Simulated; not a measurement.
## Electronic structure of ClF5W (SMILES [F][W]([F])([F])([F])([F])[Cl]) in real space

```csv
atom,x (Å),y (Å),z (Å)
F,-1.0453,0.7506,-1.3049
W,0.0335,0.0136,-0.0150
F,0.7448,-1.1289,-1.2638
F,1.3329,1.2418,-0.4621
F,-0.6171,1.2134,1.2131
F,1.1730,-0.6657,1.2541
Cl,-1.5607,-1.4928,0.5329
```

Geometry: PBE0-D4/def2-TZVP; core potentials replace the inner electrons of W.

Method: RKS PBE0-D4/def2-TZVPP.

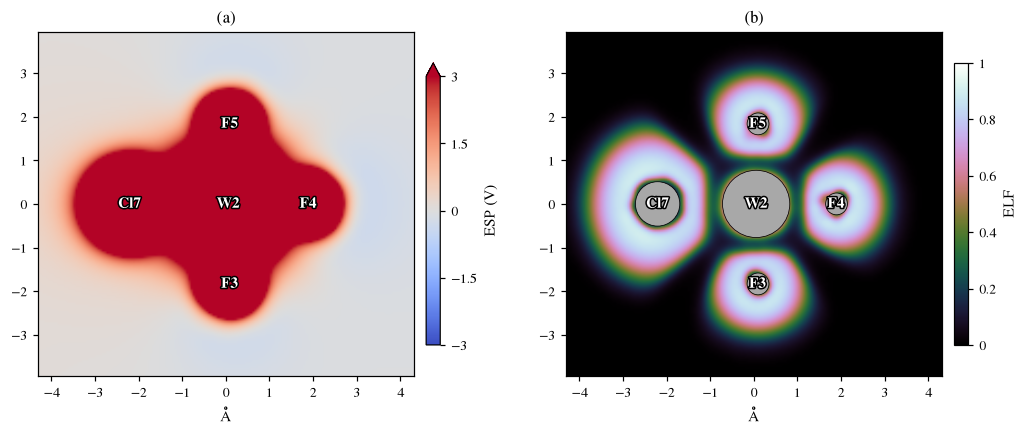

Figure 1. (a) molecular electrostatic potential; (b) ELF on the plane of atoms F4, W2 and F5. Grey discs cover the atomic cores in the ELF map.

Question: Interpret the plot.

Answer:
- Atoms in the plane: W, F and Cl.
- W–F (1.84 Å): the ELF peaks at about 0.80 in the valence shell of F, 0.5 Å from its nucleus, and drops to about 0.25 between the two atoms.
- W–Cl (2.26 Å): the ELF peaks at about 0.85 in the valence shell of Cl, 0.8 Å from its nucleus, and is about 0.45 at the midpoint.
- In this plane, outside the dense part of the molecule, the potential is most negative (−0.3 V) near F4.

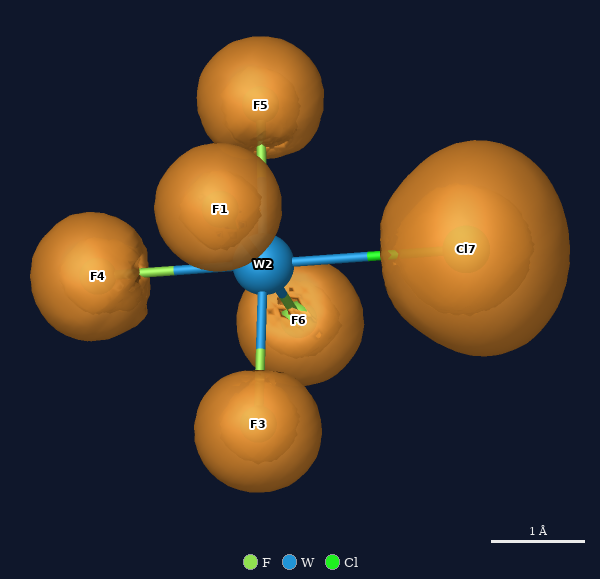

Figure 2. Isosurface of the electron localisation function at 0.8 (orange), seen at a tilt. Core shells and regions of very low density are left out.

Question: Where are the electrons localised?

Answer: The surface consists of one region wrapped around Cl (its valence shell) and five regions wrapped around F (the valence shell of each).

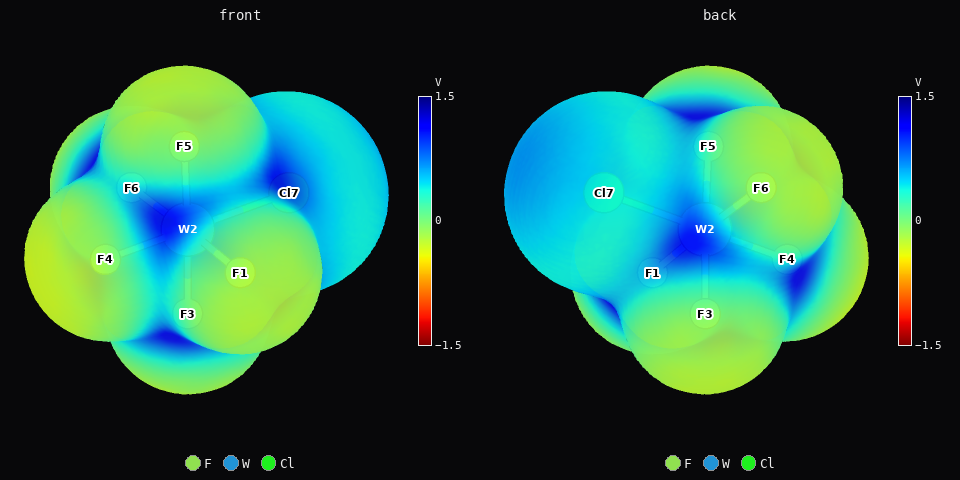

Figure 3. The electrostatic potential painted on the density surface at 0.002 e/bohr³, seen from the front and from behind; the colour scale runs from red (negative) to blue (positive).

Question: Describe the electrostatic potential map.

Answer: The most negative region (about −0.3 V, or −7 kcal/mol for a unit charge) lies over F4, the most positive (about +1.1 V, or +25 kcal/mol for a unit charge) over W2.

Run time: the PBE0-D4/def2-TZVPP single point behind this (7 atoms in its input) took 1.7 s on 4 threads of AMD EPYC 9R45. The command was `dft run in.yaml --threads 4 --pin off --events-out ev --progress --plain --max-ram 11315MiB`. The host was shared with other jobs. The program was a development build.
